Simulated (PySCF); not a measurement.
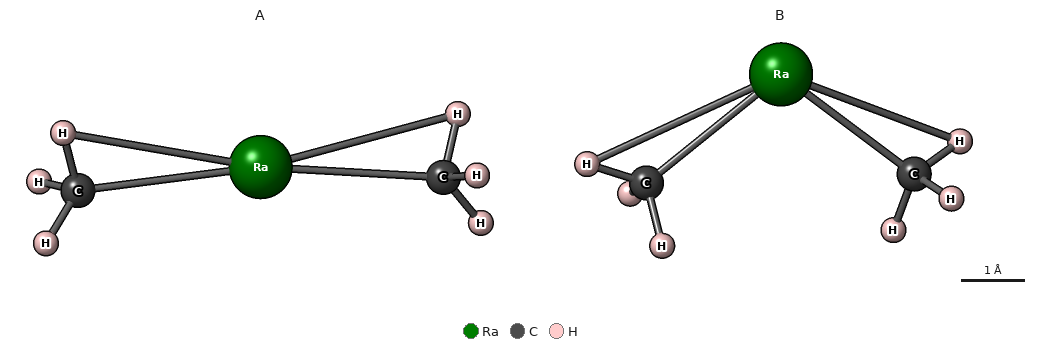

Two geometries of C₂H₆Ra, drawn at one scale. One is the start of a relaxation, the other its converged end. The picture is a ball-and-stick view, seen at a tilt.

The calculation used PySCF 2.14.0, RKS B3LYP, Ra CRENBL with ECP78, C def2-SVP, H def2-SVP; non-relativistic Hamiltonian with scalar-relativistic core potentials; density fitting. 

### Which geometry has the lower energy?

Structure B is the relaxed one. The start is a saddle point found before, displaced along its imaginary mode. Over 24 geometry steps the energy falls by 0.633 eV. The largest force component goes from 0.46 to 0.019 eV/Å. The atom that moves furthest after the best rigid fit is an H atom (1.73 Å). By element the largest moves are H 1.73 Å, Ra 1.56 Å, C 0.80 Å. Near-neighbour distances that change, for instance: C–Ra 2.954 → 2.775 Å, H–Ra 3.324 → 3.417 Å, C–H 1.137 → 1.110 Å, C–H 1.116 → 1.110 Å. Bond angles that change, for instance: C–Ra–C 169.1° → 101.8°, Ra–C–H 98.8° → 116.4°, Ra–C–H 129.8° → 112.5°. The run took 69 s on 2 threads of Arm Neoverse V2, with other jobs on the host, peak memory 1.3 GiB.
